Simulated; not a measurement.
# Run report: LaMoO3, density-of-states calculation

- system: LaMoO3 (Pm-3m, 10 atoms in the cell)
- method: DFT with r2SCAN, PAW plane waves, no spin polarisation

The structure is a generated one, with these elements put on the sites of a known structure type; it need not be a known phase. It belongs to a series of runs on one base structure; here: another self-consistent electronic state. Figures and captions count atoms from 1; the log counts them from 0 in places.

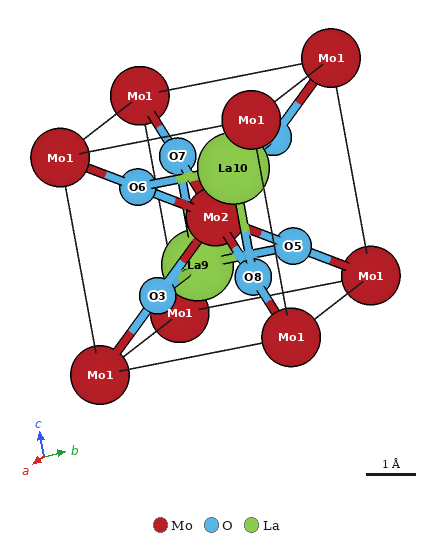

**Figure 1.** The input geometry (ball-and-stick view of the cell of the calculation, seen slightly off an axis; atoms are numbered from 1 in the order of the input).

**Key numbers**

| quantity | value |
| --- | --- |
| outcome | converged |
| space group (tolerance 0.01 Å) | Pm-3m (221) |
| electrons treated | 86 |
| free energy | −25882.8441 eV |
| Fermi energy | 12.354 eV |
| pressure | −28.01 GPa |
| electronic character | metal |
| largest force (length of the vector) | under 0.001 eV/Å |
| hardware | 2 threads of Intel Xeon @ 2.50GHz (Skylake/Cascade Lake), 160 GiB of memory available, shared host |
| wall time | 79 s (CPU time 2.6 min) |
| peak memory | 0.97 GiB |

**Notes**

This electronic state lies 175 meV per atom above the lowest one found. The cell is under a tension of 28 GPa at this level, so it is not at its equilibrium volume.

**Input**
```yaml
crystal:
  lattice:
    - [0.0, 4.30167055, 4.30167055]
    - [4.30167055, 0.0, 4.30167055]
    - [4.30167055, 4.30167055, 0.0]
  atoms:
    - { symbol: Mo, position: [0.0, 0.0, 0.0] }
    - { symbol: Mo, position: [0.5, 0.5, 0.5] }
    - { symbol: O, position: [0.75, 0.25, 0.25] }
    - { symbol: O, position: [0.25, 0.75, 0.75] }
    - { symbol: O, position: [0.25, 0.75, 0.25] }
    - { symbol: O, position: [0.75, 0.25, 0.75] }
    - { symbol: O, position: [0.25, 0.25, 0.75] }
    - { symbol: O, position: [0.75, 0.75, 0.25] }
    - { symbol: La, position: [0.25, 0.25, 0.25] }
    - { symbol: La, position: [0.75, 0.75, 0.75] }
kpoints:
  mp_grid: { grid: [5, 5, 5], shift: [0, 0, 0] }
magnetization:
  spin_polarized: false
scf:
  occupations: { method: gaussian, width: 0.0592 }
  lower_state_search: "off"
  max_iter: 200
hamiltonian:
  pseudopotentials: { kind: paw }
  xc: r2scan
basis:
  ecutwfc: 500
  fft_grid_basis: typed
output:
  forces: true
  stress: true
  eigenvalues: true
  bader: true
  populations: true
  elf: true
  write_potential: true
  volumetric_format: npy
  dos:
    e_range: [-12, 8]
    de: 0.05
    projected: { site_lists: { La: [La], Mo: [Mo], O: [O] } }
  write_density: true
checkpoint:
  read: saved_state
```

Command:
```bash
dft run input.yaml --threads 2 --pin off --max-ram 5120MiB --backend cpu --events-out ev --progress --plain --runs-dir out
```

**The program's output**
```
La: projections on atomic orbitals take those of the free atom [Kr 4d10] 4f0 5s2 5p6 5d1 6s2, of charge +0.00 (hamiltonian.pseudopotentials.projection_atoms); the dataset's partial waves leave at most 1.9e-5 of an orbital's norm unspanned inside its sphere
Engine: dft, x86_64-unknown-linux-gnu
Pseudopotentials: kind: paw
Pseudopotential: Mo, paw, valence charge 14, recommended cutoff 500 eV (meta_gga), Mo.paw
Pseudopotential: O, paw, valence charge 6, recommended cutoff 500 eV (meta_gga), O.paw
Pseudopotential: La, paw, valence charge 11, recommended cutoff 500 eV (meta_gga), La.paw
Functional definition: r2SCAN
  parameter k0 = 0.174
  parameter k1 = 0.065
  parameter a1 = 4.9479
  exchange = r2scan_x(k0 = k0, k1 = k1, a1 = a1)
  correlation = r2scan_c
Crystal: 10 atoms, lattice volume = 159.199 Å³
Basis set: ecut = 500 eV, 4015 PW (Γ), exchange–correlation on 180×180×180 points (64 copies of the dense FFT grid, shifted against one another)
Bands: 53, of which v1, the nominal top of the filled ones, is band 43 counted from 1 (42 counted from 0)
Symmetry: 96 space group operations
Space group: Pm-3m (ITA 221), of the structure as read, at distance tolerance 5.4e-5 Å
k-points: 10 of 125
Non-local potential: Mo, projectors of the file, l = 0: 3, l = 1: 2, l = 2: 2, l = 3: 1
Non-local potential: O, projectors of the file, l = 0: 2, l = 1: 2, l = 2: 1
Non-local potential: La, projectors of the file, l = 0: 3, l = 1: 2, l = 2: 2, l = 3: 3
PAW form: soft (Blöchl's): semilocal exchange-correlation on the pseudo side does not see the compensation charge
PAW frozen core: Mo, regenerated for the run's functional (the file was generated under x = pbe(κ = 0.804, μ = 0.2195149727645171), c = pbe(β = 0.06672455060314922))
PAW frozen core: O, regenerated for the run's functional (the file was generated under x = pbe(κ = 0.804, μ = 0.2195149727645171), c = pbe(β = 0.06672455060314922))
PAW frozen core: La, regenerated for the run's functional (the file was generated under x = pbe(κ = 0.804, μ = 0.2195149727645171), c = pbe(β = 0.06672455060314922))
PAW one-centre angular grid: Mo, 590 points (default); XC on 160 Gauss nodes
PAW one-centre angular grid: O, 302 points (default); XC on 160 Gauss nodes
PAW one-centre angular grid: La, 974 points (default); XC on 160 Gauss nodes
Initial density: read from a saved state, or passed on in memory by an earlier SCF of this step, an earlier step, the calling program or the single point that the run made first
Initial wavefunctions: pseudopotential atomic-orbital guess
Functional: x = r2scan, c = r2scan; τ floored in thin density (d = 2e-4 eV/Å³)
iter 1 solved again at ethr=9.25e-6 eV; its pass at ethr=3.10e-3 eV (dr2=7.96e-3 eV) is discarded
SCF iter   1: F=-25882.837449 eV  HF=-25882.837346 eV  |F-HF|=1.03e-4  |Δ(HF+E_count)|=         —  Δρ=1.57e-3  dr2=8.00e-3  dr2_τ=2.96e-3  ethr=9.25e-6  ⟨swp⟩=3.4  Hψ=3142  notcnv=0
preconditioner: auto → Kerker (q_TF=auto, 2.462 Å⁻¹)  [metal: Δε(μ)=0.031 eV  Ē_g=10.833 eV  σ=0.059 eV  W_gap=0.28  n_scr=50 (ndim 8)  ℏωp=23.9 eV  f_vac=0.000  D(μ)=14.22/eV (n_scr^D=168)]
SCF iter   2: F=-25882.843315 eV  HF=-25882.844065 eV  |F-HF|=7.50e-4  |Δ(HF+E_count)|=   6.72e-3  Δρ=8.69e-4  dr2=1.20e-3  dr2_τ=4.02e-4  ethr=9.25e-6  ⟨swp⟩=3.3  Hψ=979  notcnv=0
SCF iter   3: F=-25882.844173 eV  HF=-25882.844101 eV  |F-HF|=7.19e-5  |Δ(HF+E_count)|=   3.57e-5  Δρ=3.15e-4  dr2=1.40e-4  dr2_τ=3.97e-5  ethr=1.40e-6  ⟨swp⟩=2.8  Hψ=715  notcnv=0
SCF iter   4: F=-25882.844218 eV  HF=-25882.844240 eV  |F-HF|=2.19e-5  |Δ(HF+E_count)|=   1.39e-4  Δρ=1.37e-4  dr2=3.07e-5  dr2_τ=4.88e-6  ethr=1.63e-7  ⟨swp⟩=2.1  Hψ=932  notcnv=0
SCF iter   5: F=-25882.844078 eV  HF=-25882.844077 eV  |F-HF|=1.38e-6  |Δ(HF+E_count)|=   1.63e-4  Δρ=3.77e-5  dr2=1.41e-6  dr2_τ=5.28e-7  ethr=3.57e-8  ⟨swp⟩=2.0  Hψ=758  notcnv=0
SCF iter   6: F=-25882.844078 eV  HF=-25882.844079 eV  |F-HF|=7.66e-7  |Δ(HF+E_count)|=   1.68e-6  Δρ=1.85e-5  dr2=1.08e-6  dr2_τ=5.60e-8  ethr=1.64e-9  ⟨swp⟩=2.4  Hψ=971  notcnv=0
SCF iter   7: F=-25882.844079 eV  HF=-25882.844079 eV  |F-HF|=1.43e-8  |Δ(HF+E_count)|=   5.09e-8  Δρ=3.53e-6  dr2=2.82e-8  dr2_τ=2.29e-9  ethr=1.16e-10  ⟨swp⟩=16.3  Hψ=4505  notcnv=0
SCF 1 converged in 7 iterations: F = -25882.844079 eV  dr2 = 2.82e-8
  greatest PAW one-centre occupation: 0.996 electrons in one spin orbital (limit 2), on the Mo atom at site 1 (counted from 0), in its partial waves of l = 0
```

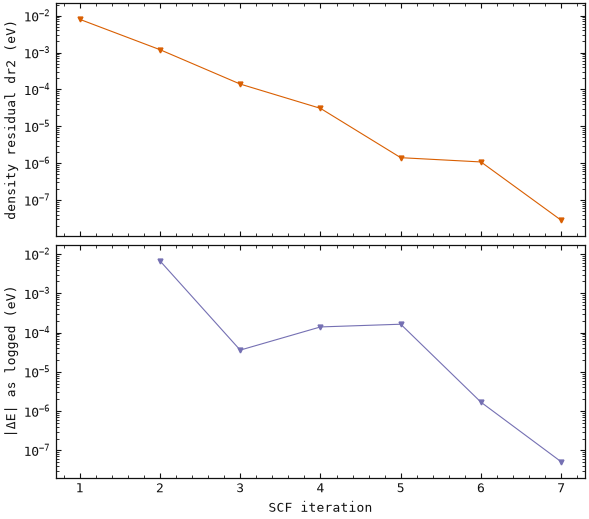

**Figure 2.** Convergence of the self-consistent field: density residual dr2 and size of the energy change against the SCF iteration. The residual falls at every step.

```
SCF converged after 7 iterations
Free energy (F): -25882.844079 eV
Harris-Foulkes:  -25882.844079 eV  (|F-HF|=1.43e-8)
Internal energy: -25882.818717 eV  (E = F + TS)
E sigma→0 (E₀):  -25882.831398 eV
Entropy (-TS):   -0.025362 eV (-2.536 meV/atom)
Fermi energy:    12.353547 eV
--- Per-component energies (eV) ---
  E_band       = -466.468478
  E_kinetic    = 2273.810257
  E_local      = -5257.193212  (includes V_loc(G=0)·N_el)
  E_nonlocal   = 764.424879
  E_hartree    = 1871.354468
  E_xc         = -1046.308500
  E_vxc        = -1444.080217  (∫ρ·V_xc dr)
  E_paw        = -18269.847317  (= ΣΔE_a)
  E_vpaw       = -636.032097  (= ΣTr[D̂ρ^β])
  E_aug_tail   = 0.006111  (compensation charges beyond the density's cutoff)
  E_vtau       = 89.878127  (kinetic-family band-sum trace: ∫τ·v_τ [+ j·A + Jᵃ·Aᵃ] dr)
  E_ewald      = -6218.568375
  E_core_change = -0.497028  (= ΣΔE_core)
  E_smearing   = -0.025362  (= −TS)
  E_closure    = -0.000000  (closes the sum)
  Σ components = -25882.844079   (vs F -25882.844079, Δ=0.00e0)
--- Forces (eV/Å), atoms counted from 1 ---
  atom   1  Mo     0.00000000    -0.00000000    -0.00000000
  atom   2  Mo     0.00000000    -0.00000000     0.00000000
  atom   3  O     -0.00000000    -0.00000000    -0.00000000
  atom   4  O     -0.00000000    -0.00000000    -0.00000000
  atom   5  O     -0.00000000     0.00000000     0.00000000
  atom   6  O     -0.00000000     0.00000000    -0.00000000
  atom   7  O      0.00000000     0.00000000     0.00000000
  atom   8  O      0.00000000     0.00000000     0.00000000
  atom   9  La    -0.00000000     0.00000000     0.00000000
  atom  10  La    -0.00000000     0.00000000     0.00000000
  max |Σ_I F_I| component: 8.58e-28 eV/Å
--- Stress (GPa, compression-positive) ---
      -28.010490       0.000000      -0.000000
       -0.000000     -28.010490      -0.000000
        0.000000       0.000000     -28.010490
  P = ⅓ Tr σ = -28.0105 GPa (-280.105 kbar)
--- Band table (eV; the first three rows and the last of 10) ---
  k-point 0: bands = ["-52.0019", "-52.0009", "-25.3467", "-25.3467", "-25.3467", "-25.3161", "-25.3161", "-25.3161", "-23.4301", "-23.3923", "-8.6020", "-8.0732", "-8.0732", "-7.8107", "-7.8107", "-7.8107", "-6.7105", "-6.7105", "-6.7105", "-6.5405", "-6.5405", "-6.5405", "4.8646", "5.1553", "5.1553", "5.8052", "5.8052", "5.8052", "6.6071", "6.6071", "6.6071", "7.7917", "7.7917", "7.7917", "8.3897", "8.3897", "8.3897", "8.6817", "8.6817", "8.6817", "10.7073", "10.7073", "10.7073", "12.3764", "12.3764", "12.8654", "12.8654", "12.8654", "13.0147", "13.0636", "13.1183", "13.1183", "13.1183"]
  k-point 1: bands = ["-52.0018", "-52.0010", "-25.3440", "-25.3438", "-25.3438", "-25.3195", "-25.3191", "-25.3191", "-23.4256", "-23.3956", "-8.6002", "-8.0709", "-8.0709", "-8.0010", "-7.8654", "-7.8654", "-6.6543", "-6.6543", "-6.5488", "-6.5232", "-6.5232", "-6.4548", "5.0598", "5.3114", "5.3114", "5.7329", "5.8810", "5.8810", "6.3294", "6.5235", "6.5235", "7.3852", "7.3852", "7.8597", "7.8695", "8.1630", "8.1630", "8.4644", "8.4644", "8.5886", "11.0279", "11.0906", "11.0906", "12.6623", "12.6623", "12.7951", "12.7951", "12.8467", "13.0015", "13.0407", "13.1042", "13.1208", "13.1208"]
  k-point 2: bands = ["-52.0015", "-52.0012", "-25.3368", "-25.3362", "-25.3362", "-25.3277", "-25.3268", "-25.3268", "-23.4151", "-23.4041", "-8.5298", "-8.3162", "-8.0445", "-8.0445", "-7.9695", "-7.9695", "-6.5561", "-6.5561", "-6.5093", "-6.5093", "-6.3401", "-6.3212", "5.3871", "5.7259", "5.7259", "5.7730", "6.0003", "6.1473", "6.1473", "6.2121", "6.2121", "6.6787", "6.6787", "6.8688", "7.9398", "7.9398", "8.0797", "8.0893", "8.0893", "8.3538", "11.7373", "11.7543", "11.7543", "12.4088", "12.4088", "12.4514", "12.9400", "12.9400", "12.9893", "13.0433", "13.0468", "13.0468", "13.0841"]
  k-point 9: bands = ["-52.0015", "-52.0013", "-25.3489", "-25.3467", "-25.3365", "-25.3266", "-25.3174", "-25.3147", "-23.4117", "-23.4063", "-8.6381", "-8.4670", "-8.0346", "-7.9961", "-7.9942", "-7.9404", "-6.5303", "-6.5060", "-6.4476", "-6.3855", "-6.3208", "-6.2679", "5.0210", "5.1910", "5.4618", "5.6443", "5.8863", "6.1721", "6.3872", "6.3938", "6.4978", "6.7820", "7.1951", "7.2397", "7.6034", "7.6380", "7.6933", "7.7836", "8.0413", "8.3778", "11.4710", "12.0596", "12.3607", "12.3781", "12.5593", "12.6926", "12.8820", "12.8900", "13.0151", "13.0282", "13.0628", "13.0644", "13.0883"]
--- Löwdin populations: 10 sites ---
  site symbol       q [e]
     0     Mo     12.8996
     1     Mo     12.8996
     2      O      6.7330
     3      O      6.7330
     4      O      6.7330
     5      O      6.7330
     6      O      6.7330
     7      O      6.7330
     8     La      9.7411
     9     La      9.7411
  spilling = 0.003725 (of n_electrons = 86.000000)
--- Bader charges: 10 sites ---
  site symbol  charge [e]  shift [e]
     0     Mo      1.9062     0.0000
     1     Mo      1.9062     0.0000
     2      O     -1.3315     0.0000
     3      O     -1.3315     0.0000
     4      O     -1.3314     0.0000
     5      O     -1.3314     0.0000
     6      O     -1.3315     0.0000
     7      O     -1.3315     0.0000
     8     La      2.0882     0.0000
     9     La      2.0882     0.0000
  estimated error of the sums over rays = 3.7e-4 e
```

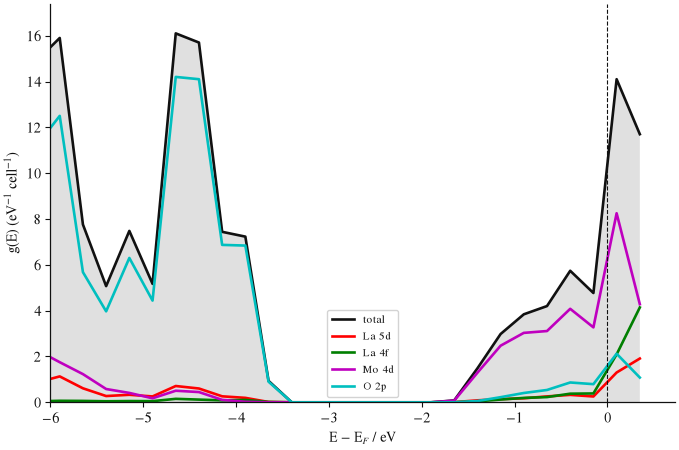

**Figure 3.** Density of states (projected on Löwdin-orthogonalised atomic shells), with energies from the Fermi level. There are states at the Fermi level: a metal at this level of theory. The curves stop near 0.3 eV above the Fermi level, where the computed bands end.

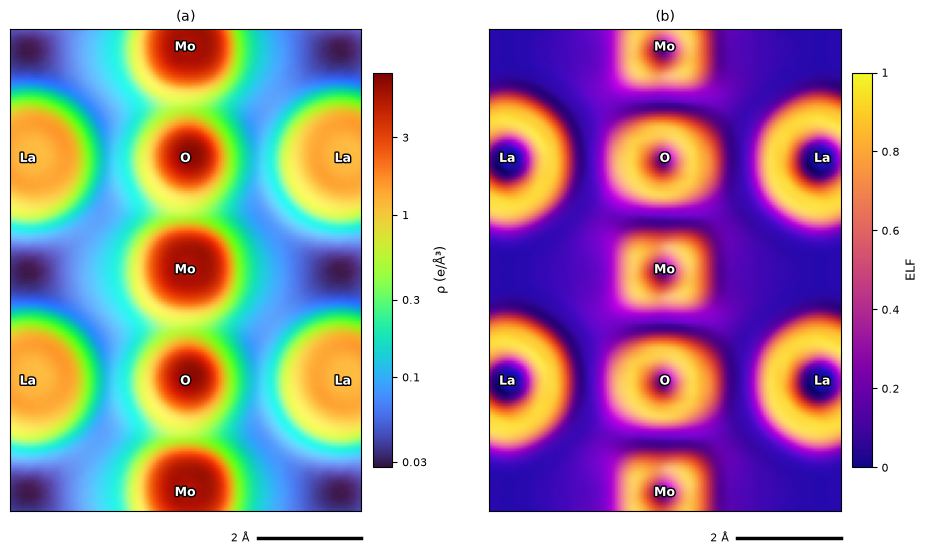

**Figure 4.** (a) valence charge density (pseudo); (b) ELF on the (11̄0) plane of the calculation cell. The plane passes through Mo, O and La nuclei. Mo–O (2.15 Å): ρ at the midpoint is about 0.53 e/Å³; the ELF is about 0.10 at the midpoint; no shared pair; the contact is polar. La–O (3.04 Å): ρ at the midpoint is about 0.12 e/Å³; the ELF is about 0.05 at the midpoint; a polar contact without a shared pair, in a metal. Away from the nuclei the density in this plane falls to 0.03 e/Å³ at its lowest. The strong features right at Mo and La lie inside the PAW spheres (semicore, d or f shells) and say nothing about bonding. Core electrons are frozen (PAW), so the fields are smoothed inside the atomic spheres.

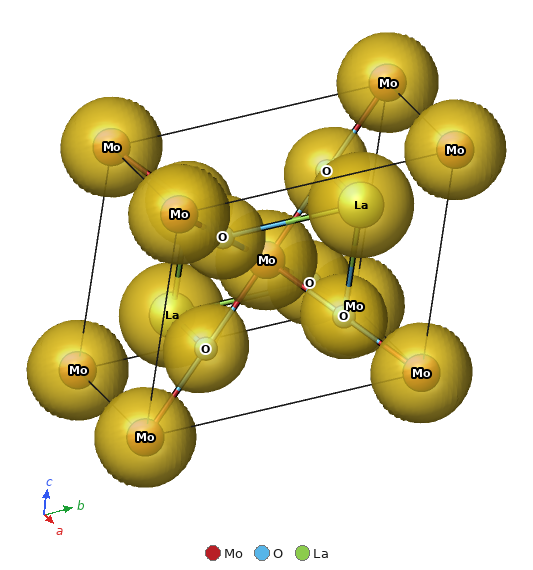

**Figure 5.** Isosurface of the valence electron density at 0.6 e/Å³ (yellow), seen slightly off an axis. Sticks mark near contacts. The outline is the calculation cell. At this value the density breaks into separate islands; it holds about 75 % of the electrons treated as valence (semicore included). It is pinched off along the Mo–O (2.15 Å) and La–O (3.04 Å) contacts. On the grid the lowest density along these lines, outside the cores, is 0.52 e/Å³ (Mo–O, 2.15 Å) and 0.11 e/Å³ (La–O, 3.04 Å).

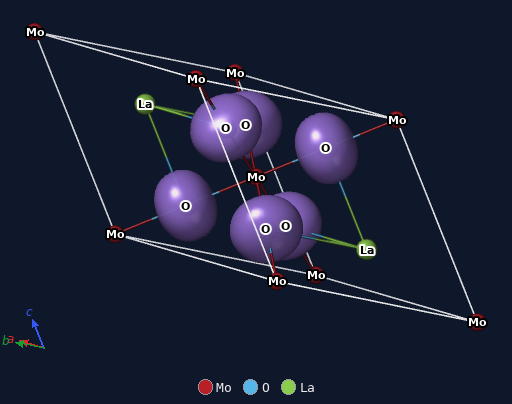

**Figure 6.** Isosurface of the electron localisation function at 0.6 (purple), seen at an oblique angle. Only the valence region is drawn (cores and ρ < 0.01 e/Å³ removed). Sticks mark near contacts. The outline is the calculation cell. Values along the shortest contacts: Mo–O (2.15 Å): the ELF is about 0.10 at the midpoint; a polar contact without a shared pair, in a metal. La–O (3.04 Å): the ELF is about 0.05 at the midpoint (no shared pair; the contact is polar).
